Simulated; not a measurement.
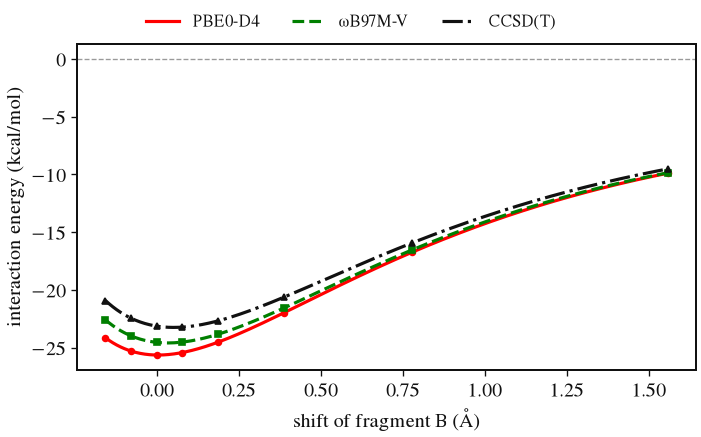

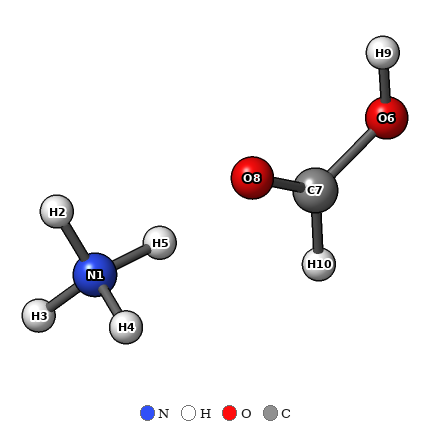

Interaction curve of the pair H₄N⁺ (A) and CH₂O₂ (B), SMILES [NH4+].OC=O, from the arrangement drawn (closest contact, H···H pairs aside, H5···O8 1.56 Å; others can bind more strongly), without the energy that it costs to deform the partners. Def2-TZVPPD, cores frozen in correlated methods. Fragment B of a pair is moved rigidly from the minimum (PBE0-D4/def2-TZVP) along the line between the fragments' mean atom positions; interaction energies with counterpoise. Splines pass through the computed points, which are marked.

Which curve follows CCSD(T) best, and which worst?

Best ωB97M-V, worst PBE0-D4; largest departures, offsets in depth included: ωB97M-V 1.68, PBE0-D4 3.23 kcal/mol. CCSD(T) is in the same finite basis, not at its limit.

Order the curves at −0.16 Å, where they differ most.

PBE0-D4 −24.15, ωB97M-V −22.60, CCSD(T) −20.92 kcal/mol, from lowest to highest.

Give the values at the computed points.

In kcal/mol:
| shift of fragment B (Å) | PBE0-D4 | ωB97M-V | CCSD(T) |
| --- | --- | --- | --- |
| −0.16 | −24.15 | −22.60 | −20.92 |
| −0.08 | −25.30 | −23.99 | −22.46 |
| 0.00 | −25.65 | −24.55 | −23.14 |
| 0.08 | −25.43 | −24.53 | −23.23 |
| 0.19 | −24.53 | −23.85 | −22.69 |
| 0.39 | −21.96 | −21.55 | −20.62 |
| 0.78 | −16.73 | −16.53 | −15.93 |
| 1.56 | −9.90 | −9.86 | −9.52 |

Timing: 189 of the runs behind this (inputs of 5 to 10 atoms) took 0.1 s to 1.7 min of wall time each (median 1.8 s), on 4 threads of AMD EPYC 7R43. For example: PBE0-D4/def2-TZVPPD (24 runs), 1.2 to 2.1 s each; CCSD(T)/def2-TZVPPD (24 runs), 20 s to 1.7 min each. The times give a sense of scale, and aren't a controlled comparison. The hosts were shared with other jobs. The program was a development build.
